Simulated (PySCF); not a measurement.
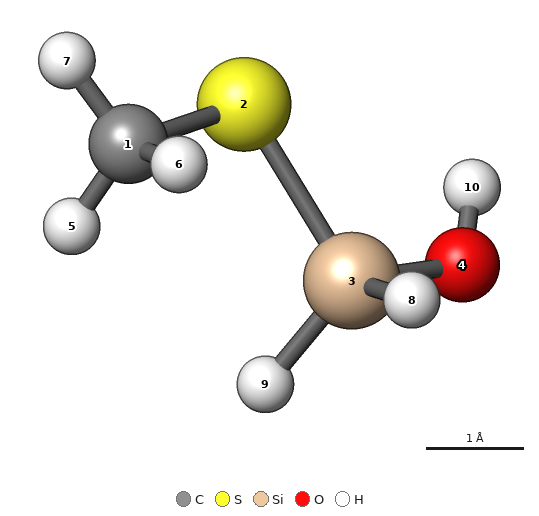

*The structure as given in the input (ball-and-stick view, seen at a tilt; atoms are numbered from 1 in the order of the input).*

Bond lengths as drawn: C–H 1.08 to 1.09 Å, C–S 1.82 Å, H–O 0.95 Å, H–Si 1.46 Å, O–Si 1.62 Å and S–Si 2.15 Å.

**NMR shielding calculation of CH₆OSSi**

The run: NMR shielding calculation of CH₆OSSi. Method and program: GIAO PBE0/def2-SVP NMR shielding, non-relativistic, gas phase (PySCF 2.14.0).

The geometry comes from this level: GFN2-xTB. It belongs to a series of runs on one base structure; here: PBE0/def2-SVP; guess huckel. Figures and captions count atoms from 1; the log counts them from 0 in places.

**The program's output**
```
final grid: 78320 points
cycle   1  E = -802.5668145298  dE =  6.436e-03  |g| = 2.351e+00  |ddm| = 4.192e+00
cycle   2  E = -802.0327227808  dE =  5.341e-01  |g| = 2.458e+00  |ddm| = 4.427e+00
cycle   3  E = -803.9551615095  dE = -1.922e+00  |g| = 2.896e-01  |ddm| = 2.978e+00
cycle   4  E = -803.9708084508  dE = -1.565e-02  |g| = 1.736e-01  |ddm| = 5.400e-01
cycle   5  E = -803.9777223007  dE = -6.914e-03  |g| = 4.171e-02  |ddm| = 2.066e-01
cycle   6  E = -803.9781119736  dE = -3.897e-04  |g| = 9.623e-03  |ddm| = 5.414e-02
cycle   7  E = -803.9781340112  dE = -2.204e-05  |g| = 2.749e-03  |ddm| = 1.208e-02
cycle   8  E = -803.9781362711  dE = -2.260e-06  |g| = 5.184e-04  |ddm| = 4.082e-03
cycle   9  E = -803.9781363494  dE = -7.825e-08  |g| = 1.071e-04  |ddm| = 8.547e-04
cycle  10  E = -803.9781363527  dE = -3.371e-09  |g| = 2.115e-05  |ddm| = 1.527e-04
cycle  11  E = -803.9781363529  dE = -1.442e-10  |g| = 3.272e-06  |ddm| = 3.201e-05
converged SCF energy = -803.9781363529

GIAO shielding tensors (ppm)
atom      isotropic    diamagn.    paramagn.     s11        s22        s33       span
  0 C      187.967     246.710     -58.743    177.906    182.666    203.330     25.424
  1 S      762.598    1058.066    -295.468    649.653    710.974    927.168    277.515
  2 Si     420.628     880.255    -459.627    386.697    410.071    465.117     78.419
  3 O      330.979     382.595     -51.616    307.975    312.515    372.448     64.473
  4 H       30.130      30.549      -0.418     24.148     28.003     38.239     14.091
  5 H       30.129      30.505      -0.376     24.148     28.004     38.237     14.089
  6 H       30.056      29.339       0.717     24.489     27.294     38.385     13.896
  7 H       26.274      30.402      -4.128     22.815     24.590     31.416      8.602
  8 H       26.275      30.441      -4.166     22.818     24.589     31.419      8.601
  9 H       30.715      31.140      -0.425     21.865     27.646     42.633     20.768
```

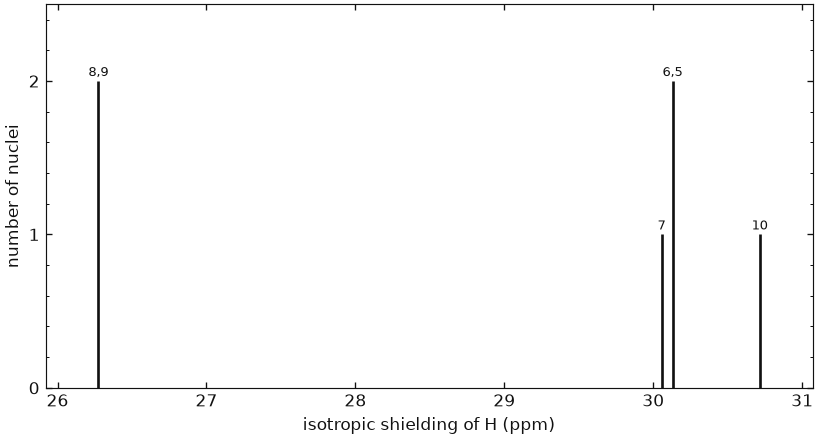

*Isotropic shieldings of the hydrogen nuclei in this fixed geometry, labelled by atom number; shielding grows to the right, so chemical shift grows to the left.*

The least shielded is H8 (26.3 ppm), the most shielded H10 (30.7 ppm).

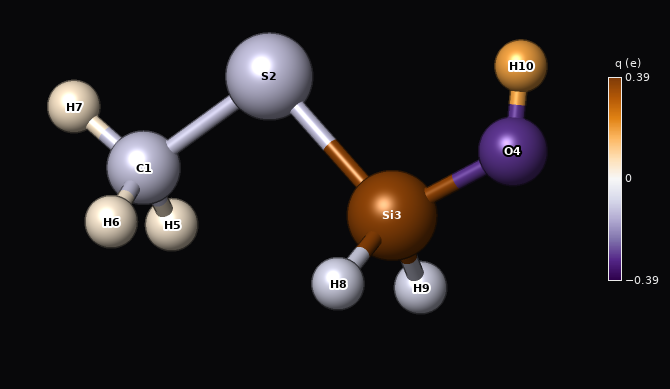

*Hirshfeld charges, as the colour of each atom (ball-and-stick view, seen at a tilt; atoms are numbered from 1 in the order of the input).*

By element: C −0.11, S −0.12, Si +0.37, O −0.30 and H −0.09 to +0.19 e.

This output came from the following input.

**The input**
```
{"job": {"kind": "nmr", "xc": "PBE0", "basis": "def2-SVP", "pop": true, "scf": {"guess": "huckel"}}, "charge": 0, "multiplicity": 1}
C     -1.775903     0.438168    -0.063748
S     -0.143826     0.966925    -0.658014
Si     1.088414    -0.519131     0.284873
O      2.620266    -0.217516    -0.128363
H     -1.978817    -0.571301    -0.407166
H     -1.800330     0.482541     1.020495
H     -2.503816     1.126008    -0.480602
H      0.945521    -0.388410     1.727970
H      0.703627    -1.827879    -0.223973
H      2.853747     0.515247    -0.692654
```

The first line tells a small driver script what to run in PySCF; the rest is the geometry in Å.

Launch command:
```bash
OMP_NUM_THREADS=1 python <driver script> task.json out
```

**Results in brief**

| quantity | value |
| --- | --- |
| outcome | converged |
| total energy | −803.978136 hartree |
| HOMO | −6.72 eV |
| LUMO | 0.18 eV |
| dipole moment | 0.97 D |
| isotropic shielding, C | 188.0 ppm |
| isotropic shielding, S | 762.6 ppm |
| isotropic shielding, Si | 420.6 ppm |
| isotropic shielding, O | 331.0 ppm |
| isotropic shielding, H | 26.3 to 30.7 ppm |
| hardware | 1 CPU thread, shared host |
| wall time | 6.3 s |
| peak memory | 0.45 GiB |

**Notes**

Settings chosen away from the usual ones: PBE0/def2-SVP; guess huckel.

Hardware used: one thread of Arm Neoverse V2. The machine was shared with other jobs.
